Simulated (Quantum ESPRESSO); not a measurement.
# Bands of ZrS₂ along high-symmetry lines

A single layer of ZrS₂ with a hexagonal cell, 2.9 Å from its lowest to its highest nuclei, with a = 3.689 Å in the plane. The bands below were computed with PBE and spin–orbit coupling in Quantum ESPRESSO (a plane-wave cutoff of 789 eV). Dots are the computed points. Zero is the top of the valence band.

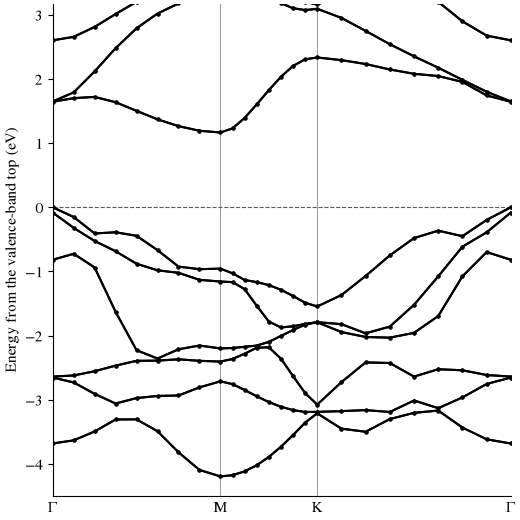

On the lines shown, the highest filled state is at Γ, the lowest empty one at M. That makes an indirect gap of 1.17 eV. Vertical transitions start at 1.64 eV, at Γ. The top valence bands (6 of them) reach down to −4.2 eV. Gaps from PBE tend to fall short of measured ones, often by a third or more.

Wall times in the study that this comes from, which may hold more runs than are used here (Quantum ESPRESSO's pw.x, PBE, spin-orbit, ZrS2, 3 atoms, cutoff 58 Ry), all on 8 MPI ranks of Intel Xeon Platinum 8559C (Emerald Rapids), shared host:

| run | k-mesh | wall time |
| --- | --- | --- |
| SCF | 9×9×1 | 34 s |
| bands at fixed density | – | 19 s |

Each time is that of one step. Some steps read the files of earlier runs, which need not all be listed here.

[This study's Quantum ESPRESSO runs used version 7.5.]
